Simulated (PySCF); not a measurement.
```yaml
atoms:
  - { symbol: C, position_ang: [-3.0779, 1.6265, 1.4676] }
  - { symbol: C, position_ang: [-2.3045, 1.0096, 0.7848] }
  - { symbol: Si, position_ang: [-1.0606, 0.0454, -0.2232] }
  - { symbol: O, position_ang: [-1.8710, -1.2189, -0.8878] }
  - { symbol: O, position_ang: [-0.5829, 0.9340, -1.4990] }
  - { symbol: Si, position_ang: [0.7921, -0.5362, 1.0032] }
  - { symbol: C, position_ang: [2.4270, -0.6094, 0.0678] }
  - { symbol: C, position_ang: [2.6230, -0.1570, -1.1613] }
  - { symbol: H, position_ang: [-3.7595, 2.1725, 2.0554] }
  - { symbol: H, position_ang: [-2.2898, -1.8767, -0.3437] }
  - { symbol: H, position_ang: [-1.1763, 1.0761, -2.2330] }
  - { symbol: H, position_ang: [0.9847, 0.3818, 2.1394] }
  - { symbol: H, position_ang: [0.6112, -1.8741, 1.6096] }
  - { symbol: H, position_ang: [3.2681, -1.0481, 0.5948] }
  - { symbol: H, position_ang: [3.5828, -0.2096, -1.6555] }
  - { symbol: H, position_ang: [1.8262, 0.2930, -1.7306] }
```

Geometry: GFN2-xTB.

All numbers below come from PBE0/def2-SVPD, SCF density, gas phase (PySCF).

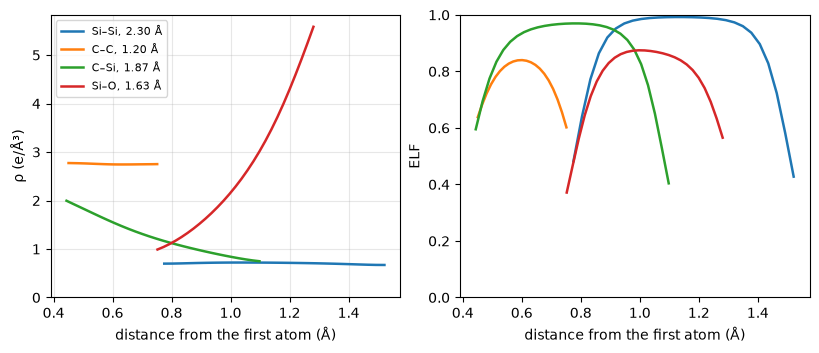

C4H8O2Si2 (SMILES C#C[Si](O)(O)[SiH2]C=C). Total electron density and electron localisation function along straight lines between neighbouring atoms. The curves leave out the atomic cores.

Compare the contacts.

Si–Si (2.30 Å): the density is about 0.72 e/Å³ at the midpoint; the ELF peaks at about 1 between the atoms; a covalent bond.
C–C (1.20 Å): the density is about 2.7 e/Å³ at the midpoint; the ELF peaks at about 0.85 between the atoms: a short, multiple covalent bond.
C–Si (1.87 Å): ρ is about 0.92 e/Å³ halfway; the ELF peaks at about 0.95 between the atoms: localised, covalent bonding.
Si–O (1.63 Å): ρ is about 1.2 e/Å³ halfway; the ELF peaks at about 0.85 between the atoms (a short, strongly polar bond).

Timing: the TDDFT PBE0/def2-SVPD run behind this (16 atoms in its input) took 81 s of wall time on one thread of Intel Xeon at 2.7 GHz, with a peak memory of 0.98 GiB. The host was shared, so the time is rough.
